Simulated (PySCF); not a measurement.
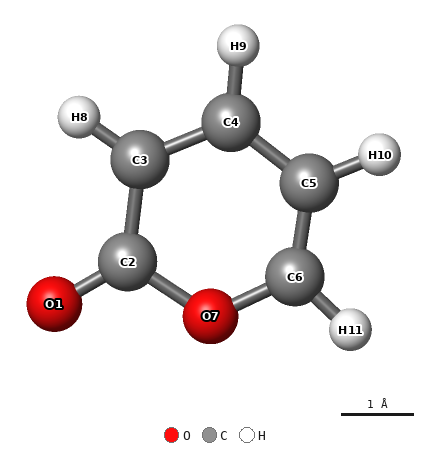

This is the input geometry for a relaxation of C5H4O2. Style: ball-and-stick. Shown face on.

The start comes from GFN2-xTB. Its atoms were then displaced at random by about 0.01 Å.

These are results of PBE0-D3(BJ)/def2-SVP geometry optimisation, gas phase in PySCF, not measurements.

```xyz
11

O    -1.8846   -1.9573   -0.1788
C    -1.0455   -1.1034   -0.1066
C    -1.2533    0.3313   -0.0124
C    -0.1510    1.1837    0.0756
C     1.1387    0.6559    0.0597
C     1.2888   -0.6697   -0.0271
O     0.2872   -1.5307   -0.1096
H    -2.2413    0.6766   -0.0046
H    -0.3358    2.2537    0.1725
H     1.9922    1.3115    0.1471
H     2.2427   -1.1773   -0.0315
```

> What does the optimiser find from here?

The energy falls by 0.130 eV in 9 geometry steps. H10 moves most after the best rigid fit: 0.034 Å. Largest moves by element: H 0.034 Å, C 0.032 Å, O 0.022 Å. Among the contacts that change: C3–H8 1.047 → 1.090 Å, C3–C4 1.396 → 1.358 Å, C4–C5 1.394 → 1.430 Å, C5–C6 1.337 → 1.353 Å. Bond angles that change, for instance: C5–C4–H9 122.0° → 119.7°, C4–C5–H10 120.0° → 122.2°.

Step by step:

| step | E − E(0), eV |
| --- | --- |
| 0 | 0.0000 |
| 1 | 0.1001 |
| 2 | -0.0705 |
| 3 | -0.0452 |
| 4 | -0.1264 |
| 5 | -0.1283 |
| 6 | -0.1295 |
| 7 | -0.1298 |
| 8 | -0.1302 |
| 9 | -0.1302 |

The structure at the end:

```xyz
11

O    -1.9001   -1.9501   -0.1924
C    -1.0560   -1.1063   -0.1072
C    -1.2405    0.3296   -0.0034
C    -0.1818    1.1764    0.0811
C     1.1538    0.6649    0.0723
C     1.3074   -0.6761   -0.0212
O     0.2821   -1.5197   -0.1055
H    -2.2741    0.6771    0.0005
H    -0.3487    2.2542    0.1573
H     2.0250    1.3153    0.1390
H     2.2709   -1.1911   -0.0362
```

The PBE0-D3(BJ)/def2-SVP geometry optimisation behind this (11 atoms in its input) needed 2.1 min (wall time) on one thread of Intel Xeon at 2.5 GHz, with a peak memory of 0.51 GiB. The host was shared with other jobs.
